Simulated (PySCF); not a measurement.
## Two runs on C$_{2}$H$_{8}$O$_{2}$Si

System: C$_{2}$H$_{8}$O$_{2}$Si.
Method of run A: TDDFT PBE0/def2-SVP, vertical, gas phase, core orbitals frozen in the response (PySCF 2.14.0).

The geometry comes from this level: PBE0-D3(BJ)/def2-SVP. Text and figures count atoms from 1; the logs count them from 0 in places.

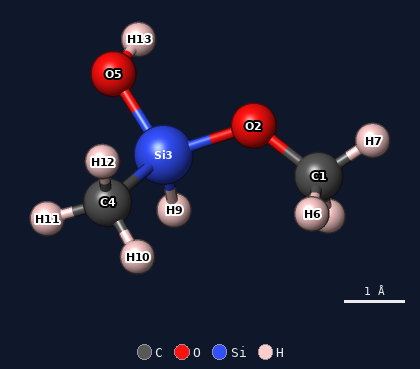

Fig. 1: The input geometry (ball-and-stick view, seen at a tilt; atoms are numbered from 1 in the order of the input).

**The input, run A**
```
{"job": {"kind": "uv", "xc": "PBE0", "basis": "def2-SVP"}, "charge": 0, "multiplicity": 1}
C      1.358900    -0.972383     0.336931
O      0.712264     0.174251     0.803150
Si    -0.357455     1.090164    -0.085947
C     -2.023592     0.286212    -0.237224
O     -0.582969     2.512433     0.730053
H      0.664429    -1.825857     0.222990
H      2.133651    -1.268934     1.061299
H      1.854424    -0.808597    -0.639155
H      0.268033     1.313598    -1.431008
H     -1.954289    -0.675221    -0.769846
H     -2.722622     0.931878    -0.790587
H     -2.445842     0.097918     0.761904
H      0.211588     2.993220     0.978645
```

The first line tells a small driver script what to run in PySCF; the rest is the geometry in Å.

Launched with:
```bash
OMP_NUM_THREADS=1 python <driver script> task.json out
```

Hardware: 1 CPU thread, shared host.

**Output (run A)**
```
coarse grid: 10928 points
cycle   1  E = -520.1680565680  dE =  3.801e-01  |g| = 8.983e-01  |ddm| = 3.392e+00
cycle   2  E = -519.9826965650  dE =  1.854e-01  |g| = 1.326e+00  |ddm| = 1.937e+00
cycle   3  E = -520.3227946030  dE = -3.401e-01  |g| = 8.694e-02  |ddm| = 1.277e+00
cycle   4  E = -520.3241587375  dE = -1.364e-03  |g| = 4.022e-02  |ddm| = 1.021e-01
cycle   5  E = -520.3245612646  dE = -4.025e-04  |g| = 6.791e-03  |ddm| = 3.945e-02
cycle   6  E = -520.3245686028  dE = -7.338e-06  |g| = 3.505e-03  |ddm| = 7.872e-03
cycle   7  E = -520.3245709697  dE = -2.367e-06  |g| = 3.772e-04  |ddm| = 3.056e-03
final grid: 99736 points
cycle   8  E = -520.4021789730  dE = -1.382e-05  |g| = 9.161e-03  |ddm| = 1.918e-02
cycle   9  E = -520.4021637396  dE =  1.523e-05  |g| = 1.275e-02  |ddm| = 1.603e-02
cycle  10  E = -520.4021965538  dE = -3.281e-05  |g| = 9.259e-04  |ddm| = 9.607e-03
cycle  11  E = -520.4021967477  dE = -1.939e-07  |g| = 9.247e-05  |ddm| = 9.279e-04
cycle  12  E = -520.4021967489  dE = -1.293e-09  |g| = 5.654e-05  |ddm| = 1.165e-04
cycle  13  E = -520.4021967495  dE = -5.696e-10  |g| = 1.477e-05  |ddm| = 5.101e-05
converged SCF energy = -520.4021967495

Static polarisability (au): isotropic 48.729, principal 43.827 49.037 53.324

Singlet excitations
state   eV       nm        f      main configurations
  1   7.9855    155.3   0.00368   H->L 0.90
  2   8.2130    151.0   0.00035   H->L+1 0.78, H->L+2 0.10
  3   8.6885    142.7   0.03905   H->L+2 0.78, H->L+1 0.12
  4   8.7157    142.3   0.02058   H-1->L 0.41, H-2->L 0.34, H-2->L+1 0.10
  5   8.8971    139.4   0.01757   H-1->L+1 0.40, H-1->L 0.30, H-2->L 0.22
  6   9.0781    136.6   0.00726   H-1->L+1 0.42, H-2->L 0.24, H-1->L 0.17
  7   9.2760    133.7   0.07237   H-2->L+1 0.39, H->L+3 0.35
  8   9.3583    132.5   0.06900   H->L+3 0.51, H-2->L+1 0.20
  9   9.4745    130.9   0.01081   H-3->L 0.52, H-1->L+2 0.18, H-3->L+1 0.09
 10   9.5427    129.9   0.06972   H-1->L+2 0.61, H-3->L 0.15, H-1->L+1 0.09

Triplet excitations (Tamm-Dancoff, eV): 7.6922 7.8771 8.1995 8.3766
```

The input of run B differs as follows (lines with − go, lines with + come):
```diff
-"basis": "def2-SVP"
+"basis": "6-31G*"
```

Predict how the results change.

The total energy of run B is 147.7 kcal/mol lower, which measures the change of settings and not a stability. The HOMO goes from −7.76 to −7.67 eV. The dipole moment goes from 1.34 to 1.43 D. The lowest excitation goes from 7.99 to 7.90 eV. The strongest computed line goes from 9.28 to 9.92 eV (the strongest in each run, whichever transition that is). The number of SCF iterations is the same. The basis functions go from 114 to 90.

**Output (run B)**
```
coarse grid: 10928 points
cycle   1  E = -520.5295729879  dE =  4.123e-01  |g| = 9.074e-01  |ddm| = 3.041e+00
cycle   2  E = -520.3437421966  dE =  1.858e-01  |g| = 1.333e+00  |ddm| = 1.785e+00
cycle   3  E = -520.6891364906  dE = -3.454e-01  |g| = 9.127e-02  |ddm| = 1.162e+00
cycle   4  E = -520.6906892900  dE = -1.553e-03  |g| = 3.957e-02  |ddm| = 9.959e-02
cycle   5  E = -520.6910751732  dE = -3.859e-04  |g| = 6.880e-03  |ddm| = 3.641e-02
cycle   6  E = -520.6910827520  dE = -7.579e-06  |g| = 3.439e-03  |ddm| = 7.389e-03
cycle   7  E = -520.6910850525  dE = -2.301e-06  |g| = 3.571e-04  |ddm| = 2.811e-03
final grid: 99736 points
cycle   8  E = -520.6375675825  dE = -1.023e-05  |g| = 8.508e-03  |ddm| = 1.419e-02
cycle   9  E = -520.6375558980  dE =  1.168e-05  |g| = 1.151e-02  |ddm| = 1.416e-02
cycle  10  E = -520.6375835153  dE = -2.762e-05  |g| = 9.762e-04  |ddm| = 8.261e-03
cycle  11  E = -520.6375837220  dE = -2.067e-07  |g| = 7.026e-05  |ddm| = 8.453e-04
cycle  12  E = -520.6375837226  dE = -6.223e-10  |g| = 5.198e-05  |ddm| = 9.445e-05
cycle  13  E = -520.6375837230  dE = -4.605e-10  |g| = 1.626e-05  |ddm| = 4.525e-05
converged SCF energy = -520.6375837230

Static polarisability (au): isotropic 46.993, principal 42.157 47.278 51.544

Singlet excitations
state   eV       nm        f      main configurations
  1   7.9007    156.9   0.00453   H->L 0.95
  2   8.2247    150.7   0.00200   H->L+1 0.96
  3   8.6243    143.8   0.02118   H-2->L 0.48, H-1->L 0.40
  4   8.8755    139.7   0.01804   H-1->L 0.47, H-2->L 0.36, H->L+2 0.15
  5   9.0378    137.2   0.03861   H->L+2 0.75
  6   9.0913    136.4   0.03489   H-1->L+1 0.87
  7   9.3614    132.4   0.02283   H-2->L+1 0.56, H-3->L 0.30
  8   9.4469    131.2   0.02639   H-3->L 0.57, H-2->L+1 0.31
  9   9.8097    126.4   0.00501   H-1->L+2 0.86
 10   9.9154    125.0   0.12431   H->L+3 0.87

Triplet excitations (Tamm-Dancoff, eV): 7.6413 7.8223 8.1065 8.5165
```

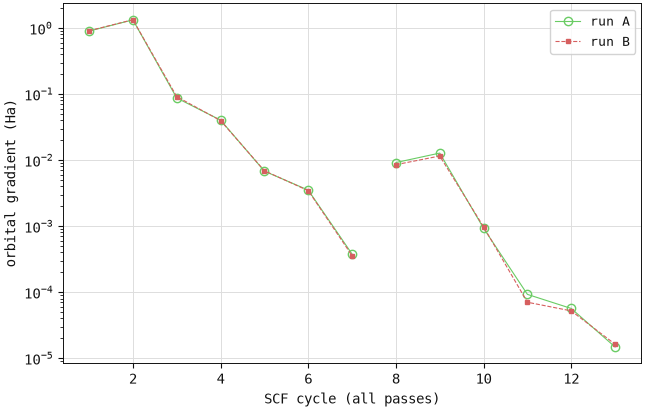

Fig. 2: Convergence of the two runs: orbital gradient against the SCF cycle. A break in a curve parts two SCF passes (coarse and final grid). Run A takes 13 cycles in all, and run B takes 13.

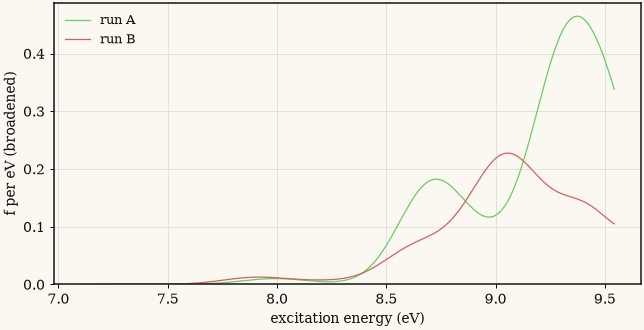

Fig. 3: Absorption of the two runs from their computed states, each broadened by a Gaussian of 0.35 eV full width; the range ends where the shorter list of states ends.

**The two runs side by side**

| quantity | run A | run B |
| --- | --- | --- |
| outcome | converged | converged |
| total energy (hartree) | −520.402197 | −520.637584 |
| HOMO (eV) | −7.76 | −7.67 |
| LUMO (eV) | 1.65 | 1.66 |
| dipole moment (D) | 1.34 | 1.43 |
| lowest excitation (eV) | 7.99 | 7.90 |
| SCF iterations | 13 | 13 |
| strongest computed line (eV) | 9.28 | 9.92 |
| basis functions | 114 | 90 |
| wall time (shared host) | 18 s | 14 s |

Hardware used for the timed runs behind this: one thread of Arm Neoverse N1. The machines were shared with other jobs.
